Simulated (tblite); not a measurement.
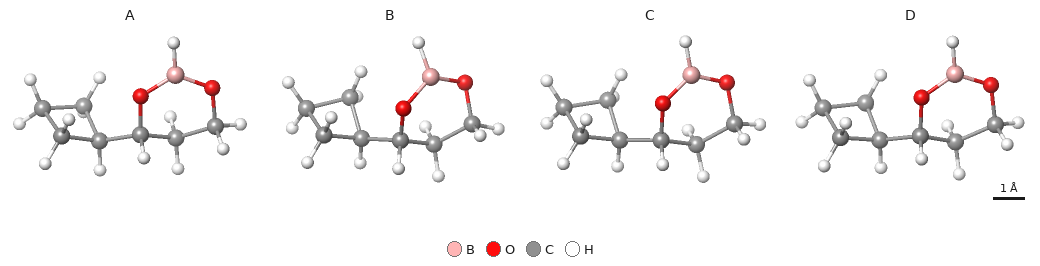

4 geometries from one relaxation of C₇H₁₃BO₂, in shuffled order. The picture is a ball-and-stick view, seen at a tilt.

The calculation used GFN2-xTB geometry optimisation, gas phase in tblite. 

Q: Put them in the order of the run, from the start to the converged end.

A: B, C, D, A. They are steps 0, 16, 37, 91, at +1.291 eV, +0.166 eV, +0.042 eV relative to the last. The largest move after the best rigid fit is that of an H atom, 0.77 Å. Largest moves by element: H 0.77 Å, O 0.74 Å, C 0.47 Å, B 0.23 Å. Among the contacts that change: B–O 1.482 → 1.352 Å, B–O 1.428 → 1.348 Å, C–O 1.370 → 1.418 Å, C–H 1.118 → 1.087 Å. Among the angles between lasting bonds that change: B–O–C 105.9° → 119.2°, H–C–H 118.0° → 109.1°, H–C–H 115.9° → 109.5°. Groups turn about C–O by about 45°, B–O by about 35°, C–O by about 35°. The energy falls by 1.291 eV in 91 geometry steps.

Run time: the GFN2-xTB geometry optimisation behind this (23 atoms in its input) took 0.57 s (wall time) on one thread of Arm Neoverse V2, with a peak memory of 0.18 GiB. The host was shared with other jobs, which can slow a run.
